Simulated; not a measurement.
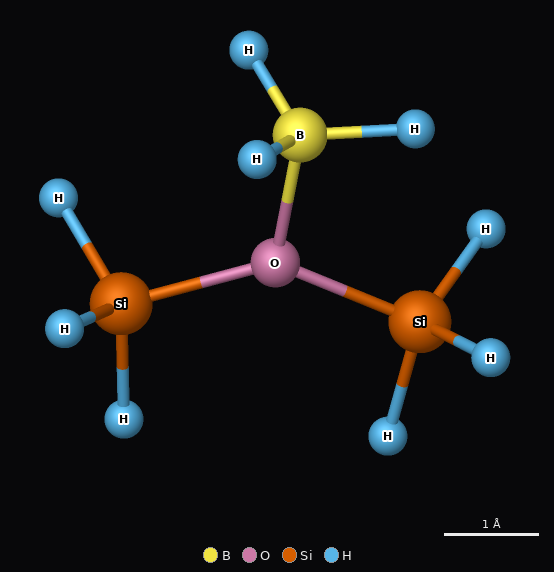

This is the input geometry for a relaxation of BSi₂H₉O. The picture is a ball-and-stick view, seen at a tilt.

The start comes from PBE-D4/def2-SVP.

Computed with RKS PBE0-D4/def2-TZVP.

Input
```yaml
crystal:
  periodic: [false, false, false]
  atoms:
    - {symbol: B, position_ang: [-0.079376, 1.410856, -0.685978]}
    - {symbol: O, position_ang: [0.022592, -0.067619, 0.080603]}
    - {symbol: Si, position_ang: [0.814537, -0.074518, 1.615871]}
    - {symbol: Si, position_ang: [-0.724840, -1.244756, -0.950284]}
    - {symbol: H, position_ang: [-0.695750, 1.106766, -1.713809]}
    - {symbol: H, position_ang: [-0.720758, 2.125159, 0.077525]}
    - {symbol: H, position_ang: [1.082122, 1.747272, -0.891775]}
    - {symbol: H, position_ang: [0.769991, -1.495862, 2.092352]}
    - {symbol: H, position_ang: [0.051684, 0.834432, 2.524922]}
    - {symbol: H, position_ang: [2.219904, 0.390348, 1.406065]}
    - {symbol: H, position_ang: [-2.172079, -0.914243, -1.113147]}
    - {symbol: H, position_ang: [-0.569966, -2.532761, -0.186260]}
    - {symbol: H, position_ang: [0.022239, -1.319874, -2.241285]}
basis:
  gaussian: {orbitals: def2-TZVP}
hamiltonian: {xc: pbe0, dispersion: d4}
relax: {f_tol: 0.005, max_steps: 150}
```

Where does the relaxation end?

The atom that moves furthest after the best rigid fit is H6 (0.70 Å). Largest moves by element: H 0.70 Å, O 0.17 Å, B 0.16 Å, Si 0.16 Å. Some distances before and after: O2–Si3 1.728 → 1.686 Å, B1–H5 1.236 → 1.212 Å, B1–H7 1.227 → 1.204 Å, Si4–H12 1.506 → 1.484 Å. Among the angles between lasting bonds that change: B1–O2–Si3 116.1° → 110.8°, B1–O2–Si4 107.6° → 110.7°, O2–B1–H6 105.2° → 102.9°. Among other motions, groups turn about B1–O2 by about 30°. The energy falls by 0.100 eV in 23 accepted moves (25 points after the start). The largest force component goes from 0.68 to 0.0026 eV/Å. The line search rejected the trial steps at points 11, 12 of the run, counted from 0. The forces were under the threshold at step 21 (counted from 0), but the run went on from there.

Step by step:

```
step  E − E(0), eV  largest force component, eV/Å      note
   0        0.0000                         0.6774          
   1       -0.0663                         0.5273          
   2       -0.0840                         0.0965          
   3       -0.0845                         0.0800          
   4       -0.0849                         0.0137          
   5       -0.0850                         0.0132          
   6       -0.0851                         0.0054          
   7       -0.0852                         0.0305          
   8       -0.0854                         0.0541          
   9       -0.0857                         0.0896          
  10       -0.0866                         0.0998          
  11       -0.0826                         0.2881  rejected
  12       -0.0845                         0.1963  rejected
  13       -0.0890                         0.0346          
  14       -0.0921                         0.0521          
  15       -0.0926                         0.1808          
  16       -0.0953                         0.0649          
  17       -0.0979                         0.0162          
  18       -0.0982                         0.1089          
  19       -0.0996                         0.0335          
  20       -0.0998                         0.0394          
  21       -0.1000                         0.0015          
  22       -0.1001                         0.0104          
  23       -0.1002                         0.0074          
  24       -0.1002                         0.0053          
  25       -0.1002                         0.0026
```

Final geometry:

```xyz
13

B     0.0748    1.3666   -0.7185
O     0.1462   -0.1403   -0.0078
Si    0.6619   -0.0219    1.5932
Si   -0.6959   -1.2734   -0.9298
H    -0.9205    1.2933   -1.4069
H    -0.0432    2.1091    0.2324
H     1.1103    1.4681   -1.3236
H     0.8590   -1.4219    2.0442
H    -0.3902    0.6346    2.3959
H     1.9324    0.7270    1.5999
H    -2.1420   -0.9799   -0.8596
H    -0.4031   -2.5843   -0.2988
H    -0.1693   -1.2119   -2.3059
```

After the run, drawn alike:

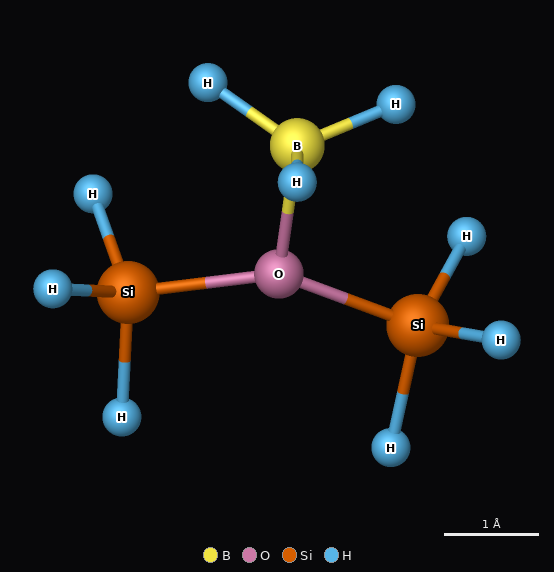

The PBE0-D4/def2-TZVP relaxation behind this (13 atoms in its input) took 63 s of wall time on 4 threads (processor not recorded). The program was a development build.
